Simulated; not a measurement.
# 2H-VSeTe monolayer in a perpendicular field

Wanted: the out-of-plane response of the 2H-VSeTe monolayer. A positive field points along +c.

Main program and level: unnamed code; plane-wave DFT, PBE-D3(BJ), built-in PAW.

### 1. Set-up

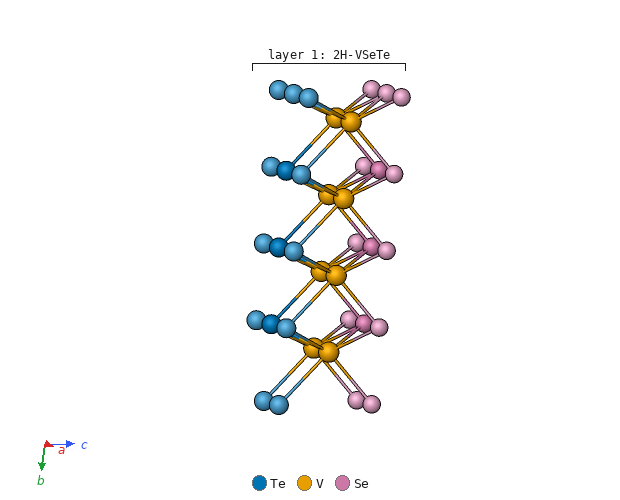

Start, viewed from the side, with the c axis across the page; tellurium blue, vanadium orange, selenium pink. 1×3×1 cells are drawn. Some periodic images of atoms are drawn too.

The cell holds 3 atoms: 1 Te, 1 V and 1 Se. Its edges and angles: a = 3.465 Å, b = 3.465 Å, c = 38.182 Å, α = 90.0°, β = 90.0°, γ = 120.0°. Vacuum lies along c.

### 2. Relaxation

The starting cell is a guess, so the in-plane lattice and the atoms are relaxed first, with the slab cut off from its images along the normal.

Input file input.yaml:

```yaml
crystal:
  lattice:
    - [3.465, 0.0, 0.0]
    - [-1.7325, 3.0007780241, 0.0]
    - [0.0, 0.0, 38.1820456046]
  atoms:
    - { symbol: Te, position: [0.3333333333, 0.6666666667, 0.4530925393] }
    - { symbol: V, position: [0.0, 0.0, 0.5035363063], spin: 1.0 }
    - { symbol: Se, position: [0.3333333333, 0.6666666667, 0.5469074607] }
  periodic: [true, true, false]
magnetization:
  spin_polarized: true
kpoints:
  mp_grid: { grid: [12, 12, 1] }
hamiltonian:
  xc: pbe
  dispersion: d3bj
scf:
  occupations: { method: fermi_dirac, width: 0.05 }
  convergence: { dr2_threshold: 1.0e-09 }
relax:
  f_tol: 0.004
  max_steps: 90
  cell: {}
output:
  write_potential: true
  write_density: true
  volumetric_format: npy
```

Run with:

```bash
$ dft run input.yaml --threads 2 --pin off --max-ram 3072MiB --backend cpu --events-out ev --progress --plain --runs-dir out
```

Numbers of over 12 decimals in the logs are rounded to 6 here.

Log:

```text
Warning: relax.cell: scf.convergence.dr2_threshold = 1e-9 eV is looser than the 1.62626339157e-10 eV advised for a relaxation that steers and ends on the stress (1e-10 eV for each atom of the cell: 3, times the square of relax.cell.stress_2d_tol = 0.05 N/m over 13.6 Å (the atoms' height at the walk's start and 5 Å past either face), 3.681e-2 GPa, over a crystal's default 0.05). What an SCF threshold leaves in a stress goes as its square root, and in the free energy as the threshold itself, and one threshold admits the most on a small cell: [figures from the program's tests cut] Set scf.convergence.dr2_threshold to 1.62626339157e-10 eV or tighter. [rest of the remark cut]
Engine: dft, x86_64-unknown-linux-gnu
Pseudopotentials: kind: paw
Pseudopotential: Te, paw, valence charge 16, recommended cutoff 420 eV (normal), Te.paw
Pseudopotential: V, paw, valence charge 13, recommended cutoff 420 eV (normal), V.paw
Pseudopotential: Se, paw, valence charge 16, recommended cutoff 420 eV (normal), Se.paw
Functional definition: PBE
  parameter kappa = 0.804
  parameter beta = 0.066725
  exchange = pbe_x(kappa = kappa, mu = beta*pi^2/3)
  correlation = pbe_c(beta = beta)
Crystal: 3 atoms, lattice volume = 397.005 Å³
Basis set: ecut = 420 eV, 7729 PW (Γ), exchange–correlation on 48×48×512 points (8 copies of the dense FFT grid, shifted against one another)
Bands: 28, of which v1, the nominal top of the filled ones, is band 23 counted from 1 (22 counted from 0)
Symmetry: 6 space group operations
Space group: P3m1 (ITA 156), of the structure as read, at distance tolerance 7.3e-5 Å
Magnetic group: BNS 156.49 (UNI 1279), of the structure as read, at distance tolerance 7.3e-5 Å
k-points: 19 of 144 (time reversal used)
Non-local potential: Te, projectors of the file, l = 0: 2, l = 1: 2, l = 2: 2, l = 3: 2
Non-local potential: V, projectors of the file, l = 0: 3, l = 1: 2, l = 2: 3, l = 3: 1
Non-local potential: Se, projectors of the file, l = 0: 2, l = 1: 2, l = 2: 3, l = 3: 1
PAW form: soft (Blöchl's): semilocal exchange-correlation on the pseudo side does not see the compensation charge
PAW one-centre angular grid: Te, 590 points (default); XC on 64 Gauss nodes
PAW one-centre angular grid: V, 590 points (default); XC on 64 Gauss nodes
PAW one-centre angular grid: Se, 590 points (default); XC on 64 Gauss nodes
Initial density: superposition of atomic densities (neutral atoms: chi_scale 0, normalization atom)
Starting moments: Σ|m| = 1 μB on 1 of 3 sites
Initial wavefunctions: pseudopotential atomic-orbital guess
Functional: x = pbe(κ = 0.804, μ = 0.219515), c = pbe(β = 0.066725)
SCF iter   1: F=—  HF=-15364.177390 eV  |F-HF|=—  |Δ(HF+E_count)|=         —  Δρ=7.99e-3 (↑7.99e-3 ↓7.46e-3)  dr2=2.35e0  dr2_m=1.62e-2  M=0.928 μB ∫|m|=1.084 μB  β_m=0.30  ethr=3.10e-3  ⟨swp⟩=16.6  Hψ=7481  notcnv=0
Mixer restart at iter 1: flushing history
preconditioner: auto → LDOS  [metal: Δε(μ)=0.088 eV  Ē_g=7.133 eV  σ=0.050 eV  W_gap=0.41  n_scr=22 (ndim 8)  ℏωp=7.7 eV  f_vac=0.794  D(μ)=1.34/eV (n_scr^D=8)]
spin=Collinear: LDOS preconditioning applied to the charge; magnetization (m = ρ↑ − ρ↓) channel mixes plain (no charge-response kernel on spin).
SCF iter   2: F=—  HF=-15363.742822 eV  |F-HF|=—  |Δ(HF+E_count)|=   4.35e-1  Δρ=4.60e-3 (↑4.00e-3 ↓4.60e-3)  dr2=2.45e-1  dr2_m=9.16e-3  M=0.938 μB ∫|m|=1.140 μB  β_m=0.37  ethr=3.10e-3  ⟨swp⟩=3.7  Hψ=2059  notcnv=0  defer=23
SCF iter   3: F=—  HF=-15363.729783 eV  |F-HF|=—  |Δ(HF+E_count)|=         —  Δρ=3.09e-3 (↑1.99e-3 ↓3.09e-3)  dr2=4.48e-2  dr2_m=1.08e-2  M=0.988 μB ∫|m|=1.278 μB  β_m=0.37  ethr=5.44e-4  ⟨swp⟩=3.2  Hψ=1971  notcnv=0  defer=23
SCF iter   4: F=—  HF=-15363.752424 eV  |F-HF|=—  |Δ(HF+E_count)|=   2.26e-2  Δρ=2.10e-3 (↑1.57e-3 ↓2.10e-3)  dr2=1.34e-2  dr2_m=7.55e-3  M=0.995 μB ∫|m|=1.329 μB  β_m=0.68  ethr=9.97e-5  ⟨swp⟩=2.3  Hψ=1645  notcnv=0  defer=23
SCF iter   5: F=—  HF=-15363.782249 eV  |F-HF|=—  |Δ(HF+E_count)|=         —  Δρ=6.54e-4 (↑2.75e-4 ↓6.54e-4)  dr2=7.18e-3  dr2_m=3.20e-4  M=0.999 μB ∫|m|=1.435 μB  β_m=0.68  ethr=2.98e-5  ⟨swp⟩=3.3  Hψ=2582  notcnv=0  defer=23
SCF iter   6: F=—  HF=-15363.782093 eV  |F-HF|=—  |Δ(HF+E_count)|=   1.55e-4  Δρ=5.79e-4 (↑5.79e-4 ↓1.46e-4)  dr2=3.17e-3  dr2_m=2.53e-4  M=0.999 μB ∫|m|=1.458 μB  β_m=0.56  ethr=1.60e-5  ⟨swp⟩=3.4  Hψ=2297  notcnv=0  defer=23
SCF iter   7: F=—  HF=-15363.781725 eV  |F-HF|=—  |Δ(HF+E_count)|=   3.68e-4  Δρ=1.40e-4 (↑1.40e-4 ↓1.22e-4)  dr2=9.97e-5  dr2_m=5.68e-5  M=0.999 μB ∫|m|=1.458 μB  β_m=0.70  ethr=7.05e-6  ⟨swp⟩=3.3  Hψ=1948  notcnv=0  defer=22
SCF iter   8: F=—  HF=-15363.781744 eV  |F-HF|=—  |Δ(HF+E_count)|=   1.87e-5  Δρ=3.46e-5 (↑3.46e-5 ↓3.35e-5)  dr2=6.55e-5  dr2_m=2.65e-6  M=0.999 μB ∫|m|=1.463 μB  β_m=0.59  ethr=2.21e-7  ⟨swp⟩=3.5  Hψ=2041  notcnv=0  defer=22
SCF iter   9: F=—  HF=-15363.781744 eV  |F-HF|=—  |Δ(HF+E_count)|=   6.26e-8  Δρ=1.42e-5 (↑8.98e-6 ↓1.42e-5)  dr2=1.32e-6  dr2_m=3.00e-7  M=0.999 μB ∫|m|=1.465 μB  β_m=0.64  ethr=1.46e-7  ⟨swp⟩=2.7  Hψ=1388  notcnv=0  defer=22
SCF iter  10: F=—  HF=-15363.781747 eV  |F-HF|=—  |Δ(HF+E_count)|=   2.89e-6  Δρ=4.70e-6 (↑3.15e-6 ↓4.70e-6)  dr2=3.10e-7  dr2_m=3.45e-8  M=0.999 μB ∫|m|=1.465 μB  β_m=0.61  ethr=2.94e-9  ⟨swp⟩=4.4  Hψ=2394  notcnv=0  defer=22
SCF iter  11: F=—  HF=-15363.781747 eV  |F-HF|=—  |Δ(HF+E_count)|=   2.75e-7  Δρ=1.66e-6 (↑1.14e-6 ↓1.66e-6)  dr2=5.30e-8  dr2_m=3.13e-9  M=0.999 μB ∫|m|=1.465 μB  β_m=0.65  ethr=6.89e-10  ⟨swp⟩=2.9  Hψ=1721  notcnv=0  defer=22
SCF iter  12: F=—  HF=-15363.781747 eV  |F-HF|=—  |Δ(HF+E_count)|=   2.78e-8  Δρ=8.01e-7 (↑8.01e-7 ↓5.60e-7)  dr2=7.34e-9  dr2_m=1.09e-9  M=0.999 μB ∫|m|=1.466 μB  β_m=0.58  ethr=1.18e-10  ⟨swp⟩=3.2  Hψ=2043  notcnv=0  defer=22
SCF iter  13: F=—  HF=-15363.781747 eV  |F-HF|=—  |Δ(HF+E_count)|=  7.20e-10  Δρ=2.11e-7 (↑2.11e-7 ↓1.87e-7)  dr2=7.93e-10  dr2_m=1.09e-10  M=0.999 μB ∫|m|=1.466 μB  β_m=0.63  ethr=1.63e-11  ⟨swp⟩=3.3  Hψ=1983  notcnv=0  defer=22
SCF iter  14: F=-15363.781747 eV  HF=-15363.781747 eV  |F-HF|=1.36e-9  |Δ(HF+E_count)|=   2.92e-9  Δρ=9.52e-8 (↑9.52e-8 ↓6.91e-8)  dr2=5.01e-11  dr2_m=1.62e-11  M=0.999 μB ∫|m|=1.466 μB  ethr=1.76e-12  ⟨swp⟩=8.3  Hψ=6980  notcnv=0
SCF 1 converged in 14 iterations: F = -15363.781747 eV  dr2 = 5.01e-11
  greatest PAW one-centre occupation: 1.000 electrons in one spin orbital (limit 2), on the Se atom at site 2 (counted from 0), in its partial waves of l = 2
[...]
SCF 3 converged in 12 iterations: F = -15363.981504 eV  dr2 = 1.90e-10
relax step   3: F+E_penalty+E_count = -15363.98150400 eV  Δ(F+E_penalty+E_count) = -4.913e-2 eV  max|allowed force component| = 8.487e-2 eV/Å  Δτ_max = 0.0772 Å  P = -0.407 N/m  Ω = 389.507 Å³  energy of the carried Pulay correction = +2.280e-4 eV  fix = [c, alpha, beta]  reactions: c -0.000 N/m  (12 SCF iters, accepted)
[...]
relax step   4: F+E_penalty+E_count = -15363.98254634 eV  Δ(F+E_penalty+E_count) = -1.042e-3 eV  max|allowed force component| = 1.450e-2 eV/Å  Δτ_max = 0.0045 Å  P = -0.078 N/m  Ω = 387.850 Å³  energy of the carried Pulay correction = +2.790e-4 eV  fix = [c, alpha, beta]  reactions: c -0.000 N/m  (10 SCF iters, accepted)
[...]
relax step   5: F+E_penalty+E_count = -15363.98259869 eV  Δ(F+E_penalty+E_count) = -5.234e-5 eV  max|allowed force component| = 6.686e-3 eV/Å  Δτ_max = 0.0004 Å  P = -0.006 N/m  Ω = 387.380 Å³  energy of the carried Pulay correction = +2.935e-4 eV  fix = [c, alpha, beta]  reactions: c -0.000 N/m  (8 SCF iters, accepted)
[...]
relax step   6: F+E_penalty+E_count = -15363.98260246 eV  Δ(F+E_penalty+E_count) = -3.779e-6 eV  max|allowed force component| = 2.161e-4 eV/Å  Δτ_max = 0.0003 Å  P = -0.000 N/m  Ω = 387.319 Å³  energy of the carried Pulay correction = +2.953e-4 eV  fix = [c, alpha, beta]  reactions: c -0.000 N/m  (5 SCF iters, accepted)
Initial wavefunctions: pseudopotential atomic-orbital guess (no wavefunctions were taken with the density)
iter 1 solved again at ethr=1.28e-7 eV; its pass at ethr=3.10e-3 eV (dr2=5.77e-5 eV) is discarded
SCF iter   1: F=—  HF=-15363.982289 eV  |F-HF|=—  |Δ(HF+E_count)|=         —  Δρ=6.61e-6 (↑6.12e-6 ↓6.61e-6)  dr2=2.60e-7  dr2_m=2.58e-9  M=0.963 μB ∫|m|=1.239 μB  β_m=0.65  ethr=1.28e-7  ⟨swp⟩=7.0  Hψ=12292  notcnv=0
preconditioner: auto → LDOS  [metal: Δε(μ)=0.084 eV  Ē_g=7.183 eV  σ=0.050 eV  W_gap=0.39  n_scr=18 (ndim 8)  ℏωp=7.8 eV  f_vac=0.804  D(μ)=0.68/eV (n_scr^D=6)]
spin=Collinear: LDOS preconditioning applied to the charge; magnetization (m = ρ↑ − ρ↓) channel mixes plain (no charge-response kernel on spin).
SCF iter   2: F=—  HF=-15363.982283 eV  |F-HF|=—  |Δ(HF+E_count)|=   6.22e-6  Δρ=2.73e-6 (↑2.59e-6 ↓2.73e-6)  dr2=3.70e-7  dr2_m=4.05e-10  M=0.963 μB ∫|m|=1.239 μB  β_m=0.48  ethr=5.78e-10  ⟨swp⟩=3.9  Hψ=2622  notcnv=0
SCF iter   3: F=—  HF=-15363.982283 eV  |F-HF|=—  |Δ(HF+E_count)|=   3.19e-8  Δρ=2.23e-6 (↑2.23e-6 ↓2.07e-6)  dr2=3.65e-7  dr2_m=3.87e-10  M=0.963 μB ∫|m|=1.239 μB  β_m=0.38  ethr=5.78e-10  ⟨swp⟩=3.2  Hψ=1629  notcnv=0
SCF iter   4: F=—  HF=-15363.982283 eV  |F-HF|=—  |Δ(HF+E_count)|=   1.61e-8  Δρ=8.61e-7 (↑7.79e-7 ↓8.61e-7)  dr2=6.54e-9  dr2_m=1.66e-10  M=0.963 μB ∫|m|=1.239 μB  β_m=0.46  ethr=5.78e-10  ⟨swp⟩=2.2  Hψ=1262  notcnv=0
SCF iter   5: F=—  HF=-15363.982283 eV  |F-HF|=—  |Δ(HF+E_count)|=   2.61e-8  Δρ=3.71e-7 (↑3.37e-7 ↓3.71e-7)  dr2=2.19e-9  dr2_m=6.06e-11  M=0.963 μB ∫|m|=1.239 μB  β_m=0.45  ethr=1.45e-11  ⟨swp⟩=3.2  Hψ=2200  notcnv=0
SCF iter   6: F=—  HF=-15363.982283 eV  |F-HF|=—  |Δ(HF+E_count)|=   8.47e-9  Δρ=1.97e-7 (↑1.82e-7 ↓1.97e-7)  dr2=1.18e-10  dr2_m=4.74e-11  M=0.963 μB ∫|m|=1.239 μB  β_m=0.55  ethr=4.87e-12  ⟨swp⟩=3.1  Hψ=1777  notcnv=0
SCF iter   7: F=-15363.982283 eV  HF=-15363.982283 eV  |F-HF|=5.53e-10  |Δ(HF+E_count)|=   6.52e-9  Δρ=1.58e-7 (↑1.58e-7 ↓7.33e-8)  dr2=2.98e-10  dr2_m=8.08e-12  M=0.963 μB ∫|m|=1.239 μB  ethr=1.00e-12  ⟨swp⟩=11.8  Hψ=7833  notcnv=0
SCF 7 converged in 7 iterations: F = -15363.982283 eV  dr2 = 2.98e-10
relax step   7: F+E_penalty+E_count = -15363.98228313 eV  Δ(F+E_penalty+E_count) = +3.193e-4 eV  max|allowed force component| = 2.988e-4 eV/Å  Δτ_max = 0.0000 Å  P = +0.002 N/m  Ω = 387.319 Å³  fix = [c, alpha, beta]  reactions: c +0.000 N/m  stress off target by 1.95e-3 N/m on what of the cell is left free  SCF on the basis re-selected at this cell (its energy is not comparable with the rows above)  (7 SCF iters)
basis re-selected at this cell: Δ(F+E_penalty+E_count) = +3.193e-4 eV, ΔP = +0.002 N/m vs the last step (what re-selecting the basis moved, of the pressure what is left beyond the Pulay correction that the steps carried, after the strain that the cell walked since its last selection, with what the two solves' SCF thresholds leave and, on support functions, any second-order correction that the steps lacked; it is no m [...]
WARN: The output density's exchange-correlation potential varies sharply where the density is thin. Do not read a vacuum level from v_tot or v_xc, or from such a field of the output density. On a cell that repeats whose density bears no net charge and no dipole along the vacuum's axis use v_es (v_loc + v_h of the components); under efield.dipole_correction with no amplitude use v_es + v_field, which holds any externa [...]
SCF converged after 7 iterations
Magnetization: 0.9634 μB (22.9817 up, 22.0183 down)
Absolute magnetization: 1.2390 μB (∫|ρ↑−ρ↓|, with the PAW one-centre terms)
Spin contamination: 0.0319 ħ² per cell (⟨S²⟩ above its minimum at these occupations)
Per-site moments (μB) at R_I (Å): [(-0.054950, 1.115281), (0.853150, 1.023872), (-0.018279, 1.023872)]
Free energy (F): -15363.982283 eV
Harris-Foulkes:  -15363.982283 eV  (|F-HF|=5.53e-10)
Internal energy: -15363.976289 eV  (E = F + TS)
E sigma→0 (E₀):  -15363.979286 eV
Entropy (-TS):   -0.005994 eV (-1.998 meV/atom)
Fermi energy:    -5.038214 eV
--- Per-component energies (eV) ---
  E_band       = -1502.375828
  E_kinetic    = 636.303765
  E_local      = -145881.209623  (includes V_loc(G=0)·N_el)
  E_nonlocal   = -950.445739
  E_hartree    = 72710.521794
  E_xc         = -359.345288
  E_vxc        = -368.181201  (∫ρ·V_xc dr)
  E_paw        = -7687.156708  (= ΣΔE_a)
  E_vpaw       = -359.884405  (= ΣTr[D̂ρ^β])
  E_aug_tail   = -0.000481  (compensation charges beyond the density's cutoff)
  E_ewald      = 66168.399724
  E_disp       = -1.043733  (pairwise vdW)
  E_smearing   = -0.005994  (= −TS)
  E_closure    = 0.000000  (closes the sum)
  Σ components = -15363.982283   (vs F -15363.982283, Δ=0.00e0)
--- Forces (eV/Å), atoms counted from 1 ---
  atom   1  Te     0.00000000     0.00000000    -0.00002217
  atom   2  V      0.00000000     0.00000000    -0.00027580
  atom   3  Se     0.00000000     0.00000000     0.00029924
  max |Σ_I F_I| component: 1.26e-6 eV/Å
--- 2D stress c σ (N/m, compression-positive) ---
        0.001954      -0.000000       0.000000
        0.000000       0.001954       0.000000
        0.000000       0.000000       0.000000
  P = ½ c Tr σ = 0.0020 N/m
--- Band table (eV; the first three rows and the last of 38) ---
  k-point 0 ↑: bands = [... 19 lower, -6.8500, -5.6192, -5.6192, -5.0772, -2.5361, -2.5361, -1.7673, -1.7673, ... 1 higher]
  k-point 1 ↑: bands = [... 19 lower, -6.8231, -5.7296, -5.6985, -5.0933, -2.8442, -2.5815, -2.3844, -1.8933, ... 1 higher]
  k-point 2 ↑: bands = [... 19 lower, -6.7793, -6.0887, -5.8572, -5.2305, -3.4450, -3.1474, -2.8587, -2.0267, ... 1 higher]
  k-point 18 ↓: bands = [... 19 lower, -8.1667, -7.9973, -6.2481, -4.3695, -3.4139, -2.9899, -2.5843, -1.6314, ... 1 higher]
  the weakly bound empty levels are not read free of the cell's end (no_gap_told)
--- Relaxed structure (6 steps of the walk, 6 accepted, 1 SCFs on fresh bases) ---
  F+E_penalty+E_count = -15363.98228313 eV   max|allowed force component| = 2.988e-4 eV/Å   (the final SCF, on the basis selected at the relaxed cell)
  cell:  # Å, volume = 387.3190 Å³
    - [3.422469, 0, 0]
    - [-1.711234, 2.963945, 0]
    - [0, 0, 38.1820456046]
  atoms:
    - { symbol: Te, position: [0.333333, 0.666667, 0.455843] }
    - { symbol: V, position: [6.719915131486945e-19, -2.848249528562987e-17, 0.504176] }
    - { symbol: Se, position: [0.333333, 0.666667, 0.543517] }
```

The job ended after 1.8 min (2 threads of Intel Xeon Platinum 8488C (Sapphire Rapids), shared host; peak memory 0.89 GiB; 3.6 min of CPU time).

Relaxation path:

```csv
step,energy less that of the first step (eV),largest force component (eV/Å),volume (Å³)
1,0.0000,1.6087,397.01
2,-0.1506,0.8712,394.98
3,-0.1998,0.0849,389.51
4,-0.2008,0.0145,387.85
5,-0.2009,0.0067,387.38
6,-0.2009,0.0002,387.32
7*,-0.2005,0.0003,387.32
```

Relaxation steps marked * repeat the geometry before them on a plane-wave basis chosen anew for their cell, so energy and pressure can jump there.

The run keeps the 6 symmetry operations that it works with, so distortions that break them were not tested.

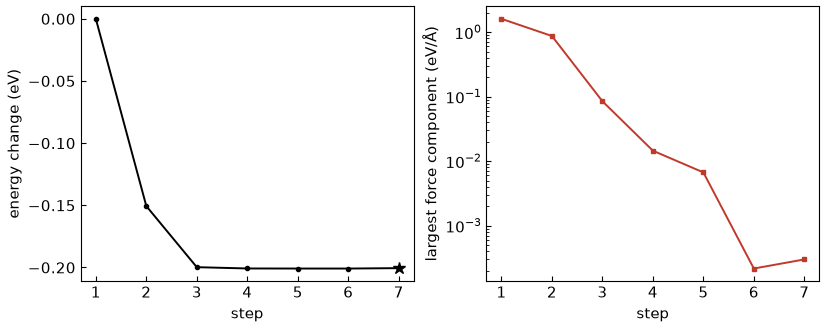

Energy and largest force along the relaxation. Stars mark steps on a basis chosen anew.

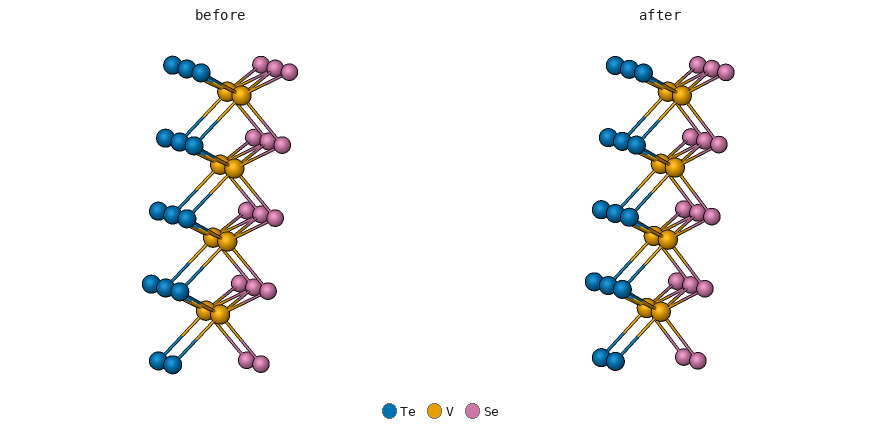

Before and after, at one scale.

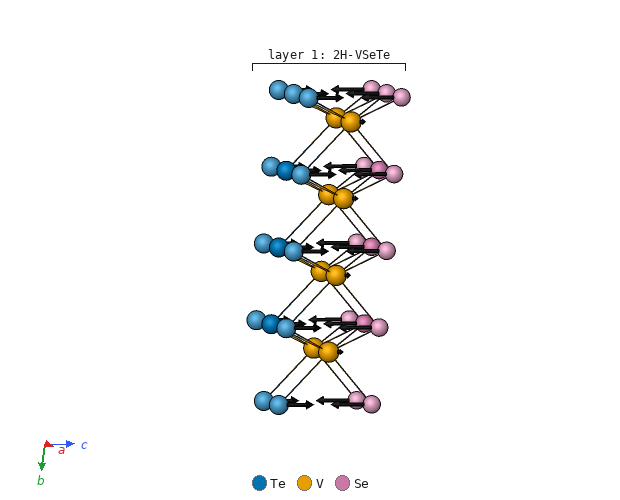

Displacements in the relaxation, exaggerated, measured against the changing cell; the longest in the cell stands for 0.13 Å. 1×3×1 cells are drawn. Some periodic images of atoms are drawn too.

```csv
cell as run,before,after,change
a (Å),3.465,3.422,-1.2 %
b (Å),3.465,3.422,-1.2 %
```

The atoms that moved most (Å, along periodic axes as changes of fractional coordinates times the final cell, across vacuum about the mean position):

```csv
atom,dx,dy,dz,length
Se3,0.000,0.000,-0.129,0.129
Te1,0.000,0.000,0.105,0.105
V2,0.000,0.000,0.024,0.024
```

The relaxed structure:

```xyz
3
Lattice="3.4225 0.0000 0.0000 -1.7112 2.9639 0.0000 0.0000 0.0000 38.1820" Properties=species:S:1:pos:R:3
Te    0.0000    1.9760   17.4050
V     0.0000    0.0000   19.2505
Se    0.0000    1.9760   20.7526
```

Numbers from this step:

| Property | Result |
| --- | --- |
| energy at zero smearing | -15363.9793 eV |
| total moment | 0.9634 μB |
| site moments | -0.05495, 0.8532, -0.01828 μB |

Site moment by atom:

```csv
atom,site moment (μB)
Te1,-0.055
V2,0.853
Se3,-0.018
```

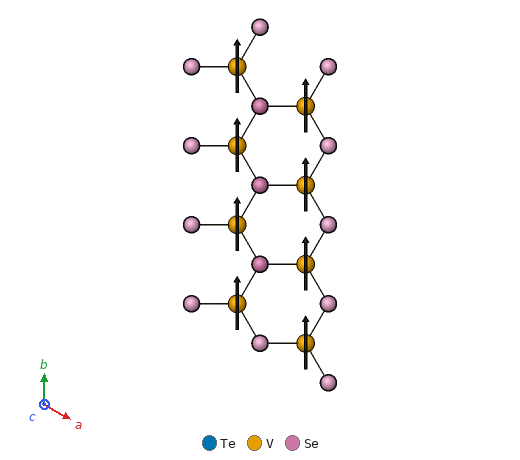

Site moment as arrows, the longest 0.853 μB. Up and down stand for the sign. Arrows give size and sign along the axis of quantisation, drawn up and down the page. Each arrow also spans its atom, so small moments look longer than they are. The two directions have two colours. 1×3×1 cells are drawn. Some periodic images of atoms are drawn too.

The lattice constant a goes from 3.465 to 3.422 Å.

(Part 1 of 3 ends here.)

[Logs are printed without paths, hosts, clocks, repeated set-up lines and the standing remarks that a program may print on its own settings, such as how far it seeks lower states.]

[Hosts, paths, dates, database ids (printed as entryN), source tags and the programs' standing remarks are cut or masked in the printed files.]

[Maps of the electrostatic potential energy from the program leave out the sawtooth potential of an applied field or a dipole correction, so their vacuum need not be flat; planar profiles and work functions include it.]
